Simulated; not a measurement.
# Y on Pd(100): the work function

The potential energy of an electron, averaged over planes parallel to the surface, for a clean slab of Pd(100) and one with Y on its upper face (PBEsol). Zero is each slab's Fermi level.

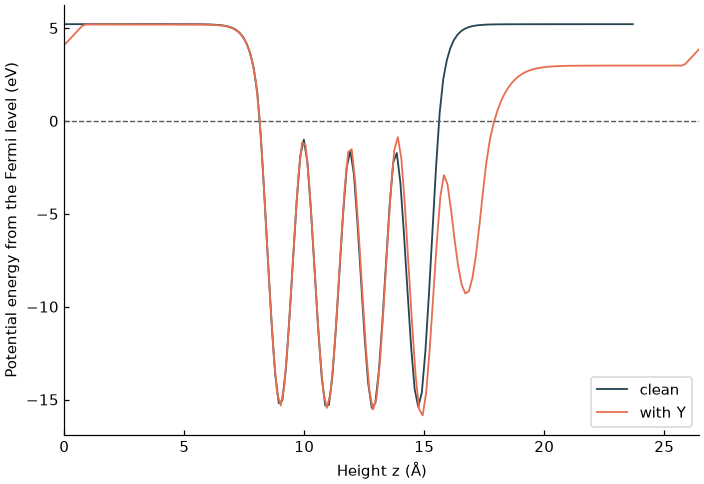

There is one Y atom to 15.1 Å² of surface. Y lowers the work function of the covered face from 5.21 to 2.98 eV; the bare lower face of the same slab stays at 5.19 eV. A drop means that the layer carries a dipole with its positive end outwards, of 0.19 e Å for each adsorbate. The slopes at the cell's edges are the counter-step of the dipole correction.

Values given without a source come from calculations.

Wall times of the underlying runs (PBEsol, cutoff 420 eV), all on 4 threads of Arm Neoverse V1, shared host:

| run | formula | atoms | k-mesh | wall time |
| --- | --- | --- | --- | --- |
| relaxation of atoms | Pd | 4 | 11×11×1 | 15 s |
| relaxation of atoms and DOS | YPd8 | 18 | 6×6×1 | 7.5 min |
